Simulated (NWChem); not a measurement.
# Run report: GeClF, excited-state calculation

The run: excited-state calculation of GeClF. Method and program: TDA (PBE0)/aug-cc-pVDZ, RKS (NWChem 7.3.0).

The run did not end well. The geometry comes from this level: PBE0-D4/def2-TZVP.

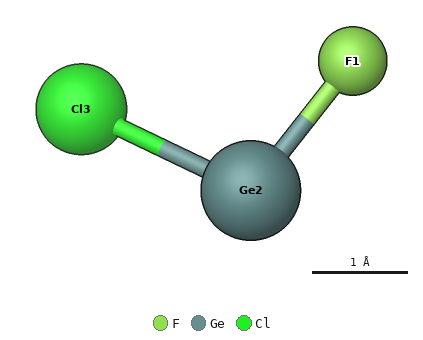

The structure as given in the input (ball-and-stick view, seen at an oblique angle; atoms are numbered from 1 in the order of the input). Sticks mark near contacts.

What the run reported

```tsv
quantity	value
outcome	stopped at the time limit
basis functions	86
hardware	1 thread of AMD EPYC (Zen 3), 16 GiB of memory available, shared host
wall time	7.6 min
peak memory	0.11 GiB
```

What went wrong

The run was cut off by its time limit, so the output is incomplete.

Input
```
start calc
title "ClFGe"
memory stack 880 mb heap 220 mb global 1100 mb
charge 0

geometry units bohr noautosym nocenter noautoz
 F   0.20862576  2.68095445  0.38966153
 Ge -1.44148309  0.06727425 -0.77535463
 Cl  1.21244828 -2.87068296  0.36093769
end

basis spherical bse
 * library aug-cc-pVDZ
end

dft
 xc pbe0
 grid fine
 convergence energy 1e-08
 iterations 100
 mulliken
 noprint "final vectors analysis"
end

tddft
 cis
 nroots 2
 notriplet
end

task tddft
```

Launch command:
```bash
nwchem calc.nw > calc.out
```

The program's output
```
Northwest Computational Chemistry Package (NWChem) 7.3.0
             --------------------------------------------------------

           Job information
           ---------------

    nwchem branch   = 7.3.0
    use scalapack   = T
    input           = calc.nw
    prefix          = calc.
    data base       = ./calc.db
    status          = startup
    nproc           =        1

           Memory information
           ------------------

    heap     =     28835834 doubles =      220.0 Mbytes
    stack    =    115343359 doubles =      880.0 Mbytes
    global   =    144179200 doubles =     1100.0 Mbytes (distinct from heap & stack)
    total    =    288358393 doubles =     2200.0 Mbytes
    verify   = yes
    hardfail = no

           Directory information
           ---------------------

  0 permanent = .
  0 scratch   = .

                                NWChem Input Module
                                -------------------

                                       ClFGe
                                       -----

                             Geometry "geometry" -> ""
                             -------------------------

 Output coordinates in a.u. (scale by  1.000000000 to convert to a.u.)

  No.       Tag          Charge          X              Y              Z
 ---- ---------------- ---------- -------------- -------------- --------------
    1 F                    9.0000     0.20862576     2.68095445     0.38966153
    2 Ge                  32.0000    -1.44148309     0.06727425    -0.77535463
    3 Cl                  17.0000     1.21244828    -2.87068296     0.36093769

      Atomic Mass
      -----------

      F                 18.998400
      Ge                73.921900
      Cl                34.968850

 Effective nuclear repulsion energy (a.u.)     246.3773519702

            Nuclear Dipole moment (a.u.)
            ----------------------------
        X                 Y               Z
 ---------------- ---------------- ----------------
   -23.6382062800   -22.5202442700   -15.1684536600

            XYZ format geometry
            -------------------
     3
 geometry
 F                     0.11040001     1.41870010     0.20620002
 Ge                   -0.76280006     0.03560000    -0.41030003
 Cl                    0.64160005    -1.51910011     0.19100001

 ==============================================================================
                                internuclear distances
 ------------------------------------------------------------------------------
       center one      |      center two      | atomic units |       a.u.
 ------------------------------------------------------------------------------
    2 Ge               |   1 F                |     3.30325  |     3.30325
    3 Cl               |   2 Ge               |     4.11899  |     4.11899
 ------------------------------------------------------------------------------
                         number of included internuclear distances:          2
 ==============================================================================

 ==============================================================================
                                 internuclear angles
 ------------------------------------------------------------------------------
        center 1       |       center 2       |       center 3       |  degrees
 ------------------------------------------------------------------------------
    1 F                |   2 Ge               |   3 Cl               |    98.35
 ------------------------------------------------------------------------------
                            number of included internuclear angles:          1
 ==============================================================================

 Summary of "ao basis" -> "" (spherical)
 ------------------------------------------------------------------------------
       Tag                 Description            Shells   Functions and Types
 ---------------- ------------------------------  ------  ---------------------
 *                        aug-cc-pVDZ                 on all atoms

                                 NWChem DFT Module
                                 -----------------

                                       ClFGe

                      Basis "ao basis" -> "ao basis" (spherical)
                      -----
  [basis functions not shown]

 Summary of "ao basis" -> "ao basis" (spherical)
 ------------------------------------------------------------------------------
       Tag                 Description            Shells   Functions and Types
 ---------------- ------------------------------  ------  ---------------------
 F                        aug-cc-pVDZ                9       23   4s3p2d
 Ge                       aug-cc-pVDZ               14       36   6s5p3d
 Cl                       aug-cc-pVDZ               11       27   5s4p2d

 Summary of "ao basis" -> "ao basis" (spherical)
 ------------------------------------------------------------------------------
       Tag                 Description            Shells   Functions and Types
 ---------------- ------------------------------  ------  ---------------------
 F                        aug-cc-pVDZ                9       23   4s3p2d
 Ge                       aug-cc-pVDZ               14       36   6s5p3d
 Cl                       aug-cc-pVDZ               11       27   5s4p2d

  Caching 1-el integrals
  itol2e modified to match energy
  convergence criterion.
  tol_rho modified to match energy
  convergence criterion.

            General Information
            -------------------
          SCF calculation type: DFT
          Wavefunction type:  closed shell.
          No. of atoms     :     3
          No. of electrons :    58
           Alpha electrons :    29
            Beta electrons :    29
          Charge           :     0
          Spin multiplicity:     1
          Use of symmetry is: off; symmetry adaption is: off
          Maximum number of iterations: 100
          AO basis - number of functions:    86
                     number of shells:    34
          Convergence on energy requested:  1.00D-08
          Convergence on density requested:  1.00D-05
          Convergence on gradient requested:  5.00D-04

              XC Information
              --------------
                         PBE0 Method XC Functional
                     Hartree-Fock (Exact) Exchange  0.250
          PerdewBurkeErnzerhof Exchange Functional  0.750
            Perdew 1991 LDA Correlation Functional  1.000 local
           PerdewBurkeErnz. Correlation Functional  1.000 non-local

             Grid Information
             ----------------
          Grid used for XC integration:  fine
          Radial quadrature: Mura-Knowles
          Angular quadrature: Lebedev.
          Tag              B.-S. Rad. Rad. Pts. Rad. Cut. Ang. Pts.
          ---              ---------- --------- --------- ---------
          F                   0.50       70          12.0       590
          Ge                  1.25      140          12.0       974
          Cl                  1.00      123          13.0       770
          Grid pruning is: on
          Number of quadrature shells:   333
          Spatial weights used:  Erf1

          Convergence Information
          -----------------------
          Convergence aids based upon iterative change in
          total energy or number of iterations.
          Levelshifting, if invoked, occurs when the
          HOMO/LUMO gap drops below (HL_TOL):  1.00D-02
          DIIS, if invoked, will attempt to extrapolate
          using up to (NFOCK): 10 stored Fock matrices.

                    Damping( 0%)  Levelshifting(0.5)       DIIS
                  --------------- ------------------- ---------------
          dE  on:    start            ASAP                start
          dE off:    2 iters        100 iters           100 iters

      Screening Tolerance Information
      -------------------------------
          Density screening/tol_rho:  1.00D-11
          AO Gaussian exp screening on grid/accAOfunc:  18
          CD Gaussian exp screening on grid/accCDfunc:  20
          XC Gaussian exp screening on grid/accXCfunc:  20
          Schwarz screening/accCoul:  1.00D-09

      Superposition of Atomic Density Guess
      -------------------------------------

 Sum of atomic energies:       -2634.14300606

      Non-variational initial energy
      ------------------------------

 Total energy =   -2634.285866
 1-e energy   =   -4159.860865
 2-e energy   =    1279.197647
 HOMO         =      -0.315931
 LUMO         =      -0.047063

   Time after variat. SCF:      5.6

     ---------------------------------------------
      Total Density - Mulliken Population Analysis
     ---------------------------------------------

    Atom       Charge   Shell Charges
 -----------   ------   -------------------------------------------------------
    1 F    9     9.72   2.00  0.92  1.02 -0.01  3.53  2.17  0.08  0.00  0.01
    2 Ge  32    30.64   2.00  2.00  2.01  1.01  0.89  0.06  6.00  6.00  0.46  0.15  0.00  9.96  0.11 -0.02
    3 Cl  17    17.63   2.00  2.01  0.96  0.98  0.03  6.00  3.19  2.38  0.06  0.01  0.01
   Time prior to 1st pass:      5.6

 Grid_pts file          = ./calc.gridpts.0
 Record size in doubles =  12289        No. of grid_pts per rec  =   3070
 Max. records in memory =    118        Max. recs in file   = *********

           Memory utilization after 1st SCF pass:
           Heap Space remaining (MW):        0.00                 295
          Stack Space remaining (MW):      115.34           115342772

   convergence    iter        energy       DeltaE   RMS-Dens  Diis-err    time
 ---------------- ----- ----------------- --------- --------- ---------  ------
 d= 0,ls=0.0,diis     1  -2636.5248755790 -2.88D+03  1.69D-02  6.81D-01    12.8
 d= 0,ls=0.0,diis     2  -2636.3333661659  1.92D-01  9.21D-03  2.87D+00    19.9
 d= 0,ls=0.0,diis     3  -2636.6088194927 -2.75D-01  2.03D-03  2.51D-02    27.1
 d= 0,ls=0.0,diis     4  -2636.6102547757 -1.44D-03  9.29D-04  1.31D-02    34.2
 d= 0,ls=0.0,diis     5  -2636.6122323534 -1.98D-03  7.87D-05  8.23D-05    41.4
  Resetting Diis
 d= 0,ls=0.0,diis     6  -2636.6122410368 -8.68D-06  2.48D-05  5.30D-06    48.7
 d= 0,ls=0.0,diis     7  -2636.6122418534 -8.17D-07  7.06D-06  2.13D-07    55.9
 d= 0,ls=0.0,diis     8  -2636.6122418705 -1.72D-08  3.05D-06  1.29D-07    63.1
 d= 0,ls=0.0,diis     9  -2636.6122418898 -1.93D-08  4.42D-07  8.19D-10    70.2
 d= 0,ls=0.0,diis    10  -2636.6122418899 -7.64D-11  2.37D-07  4.27D-10    77.4

         Total DFT energy =    -2636.612241889918
      One electron energy =    -4159.616461504757
           Coulomb energy =     1393.868110155990
    Exchange-Corr. energy =     -117.241242511311
 Nuclear repulsion energy =      246.377351970160

 Numeric. integr. density =       58.000000148985

     Total iterative time =     71.8s

     ---------------------------------------------
      Total Density - Mulliken Population Analysis
     ---------------------------------------------

    Atom       Charge   Shell Charges
 -----------   ------   -------------------------------------------------------
    1 F    9     9.50   2.01  0.89  1.03  0.05  3.30  2.07  0.14  0.00  0.01
    2 Ge  32    31.10   2.00  2.00  2.02  1.16  0.70  0.03  6.00  6.01  0.82  0.23 -0.01  9.93  0.23 -0.02
    3 Cl  17    17.40   2.00  2.03  0.95  0.98  0.05  6.00  3.06  2.21  0.08  0.01  0.02

     -------------------------------------------
      Total Density - Lowdin Population Analysis
     -------------------------------------------

    Atom       Charge   Shell Charges
 -----------   ------   -------------------------------------------------------
    1 F    9     9.49   1.92  0.93  0.81  0.17  3.17  2.05  0.39  0.00  0.06
    2 Ge  32    31.39   2.00  1.99  1.77  0.95  0.51  0.17  6.00  5.89  0.88  0.56  0.05  9.78  0.52  0.32
    3 Cl  17    17.11   2.00  1.78  1.02  0.77  0.18  5.97  2.92  2.07  0.29  0.01  0.10

 center of mass
 --------------
 x =  -0.47068646 y =  -0.34778241 z =  -0.29158975

 moments of inertia (a.u.)
 ------------------
         450.595879200424         139.188436179823         -81.914600592398
         139.188436179823         218.505755013457          33.210664314358
         -81.914600592398          33.210664314358         587.088619641373

     Multipole analysis of the density
     ---------------------------------

     L   x y z        total         alpha         beta         nuclear
     -   - - -        -----         -----         ----         -------
     0   0 0 0     -0.000000    -29.000000    -29.000000     58.000000

     1   1 0 0     -0.780620     11.428793     11.428793    -23.638206
     1   0 1 0     -0.082275     11.218985     11.218985    -22.520244
     1   0 0 1     -0.431955      7.368249      7.368249    -15.168454

     2   2 0 0    -24.734742    -58.304470    -58.304470     91.874198
     2   1 1 0     -0.060015     28.589379     28.589379    -57.238773
     2   1 0 1     -0.534038    -22.235164    -22.235164     43.936290
     2   0 2 0    -28.589000   -116.757714   -116.757714    204.926428
     2   0 1 1     -0.531047      4.675238      4.675238     -9.881522
     2   0 0 2    -24.105587    -23.462199    -23.462199     22.818811

                                NWChem TDDFT Module
                                -------------------

                                       ClFGe

            General Information
            -------------------
           No. of orbitals :     172
            Alpha orbitals :      86
             Beta orbitals :      86
        Alpha frozen cores :       0
         Beta frozen cores :       0
     Alpha frozen virtuals :       0
      Beta frozen virtuals :       0
         Spin multiplicity :       1
    Number of AO functions :      86
        Use of symmetry is : off
      Symmetry adaption is : off
         Schwarz screening :  0.10D-08

              XC Information
              --------------
                  PBE0 Method XC Functional
              Hartree-Fock (Exact) Exchange   0.25
   PerdewBurkeErnzerhof Exchange Functional   0.75
     Perdew 1991 LDA Correlation Functional   1.00 local
    PerdewBurkeErnz. Correlation Functional   1.00 non-local

             TDDFT Information
             -----------------
          Calculation type : Tamm-Dancoff TDDFT
         Wavefunction type : Restricted singlets
          No. of electrons :      58
           Alpha electrons :      29
            Beta electrons :      29
              No. of roots :       2
          Max subspacesize :    4400
            Max iterations :     100
               Target root :       1
           Target symmetry : none
      Symmetry restriction : off
                 Algorithm : Optimal
        Davidson threshold :  0.10D-03

            Memory Information
            ------------------
          Available GA space size is         144171804 doubles
          Available MA space size is         110617100 doubles
          Length of a trial vector is         1653
          Algorithm : Incore multiple tensor contraction
          Estimated peak GA usage is          21963430 doubles
          Estimated peak MA usage is              2200 doubles

    2 smallest eigenvalue differences (eV)
--------------------------------------------------------
  No. Spin  Occ  Vir  Irrep   E(Occ)    E(Vir)   E(Diff)
--------------------------------------------------------
    1    1   29   30 a        -0.314    -0.109     5.585
    2    1   28   30 a        -0.348    -0.109     6.505
--------------------------------------------------------

  Entering Davidson iterations

  Iter   NTrls   NConv    DeltaV     DeltaE      Time
  ----  ------  ------  ---------  ---------  ---------
    1      2       0     0.62E-01   0.10+100       75.8
    2      4       0     0.14E-01   0.78E-02       76.3
    3      6       0     0.26E-02   0.25E-03       76.1
    4      8       0     0.37E-03   0.71E-05       76.2
```
